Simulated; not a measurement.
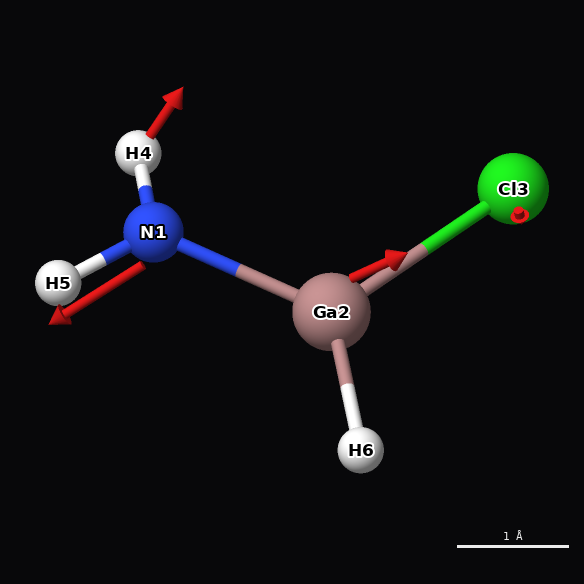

Arrows show the forces on the atoms, 7 Å of arrow for 1 eV/Å; forces under a tenth of the largest aren't drawn. Level of theory: PBE0-D4/def2-TZVP.

On which atom is the force largest, and how large is it?

Answer. On N1: 0.15 eV/Å.

List the force components in the frame of the picture (x right, y up, z towards the viewer), in eV/Å.

| atom | Fx | Fy | Fz |
| --- | --- | --- | --- |
| N1 | −0.12 | −0.08 | −0.04 |
| Ga2 | 0.07 | 0.03 | 0.04 |
| Cl3 | 0.00 | −0.02 | −0.02 |
| H4 | 0.04 | 0.06 | 0.02 |
| H5 | 0.00 | 0.00 | 0.00 |
| H6 | 0.00 | 0.00 | 0.00 |

Time and hardware: the run behind this (6 atoms in its input) took 13 s of wall time on 2 threads (processor not recorded). The program was a development build.
